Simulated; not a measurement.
**AlPH (quartet): trial inputs and their diagnosis at distance Al1–H3 = 1.614 Å**

1 input is run for AlPH (quartet) as typed; the log has to tell whether the result can be used and what must change.

Method: the settings change from run to run; program: unnamed code, Gaussian basis.

18 further runs of the same task are left out: 14 that didn't finish, 4 set aside as unsound or not needed.

## (1) The system

The geometry derives from a PBE0/def2-TZVP stationary point (not a proven minimum). One bond is set to the value named and the two fragments are kept rigid.

3 atoms, charge 0, spin multiplicity 4.

Atoms are counted from 1 here; the program's logs count them from 0.

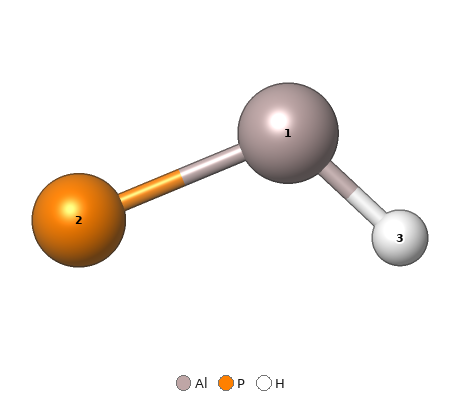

The geometry (aluminium light grey, phosphorus orange, hydrogen white); atoms are numbered from 1 in the order of the file.

## (2) Input 1

Contents of in.yaml:

```yaml
crystal:
  periodic: [false, false, false]
  atoms:
    - {symbol: Al, position_ang: [0.000000, -0.107696, 1.237712]}
    - {symbol: P, position_ang: [0.000000, 0.051009, -1.143237]}
    - {symbol: H, position_ang: [0.000000, 1.315423, 1.999097]}
basis:
  gaussian: {orbitals: 6-31G}
magnetization: {spin_polarized: false, initial_magnetization: 3}
hamiltonian: {xc: pbe}
correlation: {method: sc_nevpt2, electrons: outside_noble_gas, active_space: {window: {electrons: 5, orbitals: 5}}}
```

The run is started by

```sh
dft run in.yaml --threads 1 --pin off --events-out ev --progress --plain --max-ram 2393MiB
```

What it wrote:

```text
Error: invalid value for `correlation.active_space`: it starts from restricted Hartree–Fock orbitals; set hamiltonian.xc: hf without magnetization.spin_polarized
```

It took 0.03 s on 1 thread of Arm Neoverse V2, shared host.

**Diagnosis.** The run was refused. An active space is asked on a functional's orbitals. Cure: start from Hartree-Fock.

## (3) How the runs ended

| input | level | ended | cause | time |
| --- | --- | --- | --- | --- |
| 1 | NEVPT2(5,5)/6-31G | refused | an active space is asked on a functional's orbitals | 0.03 s |

1 refused.
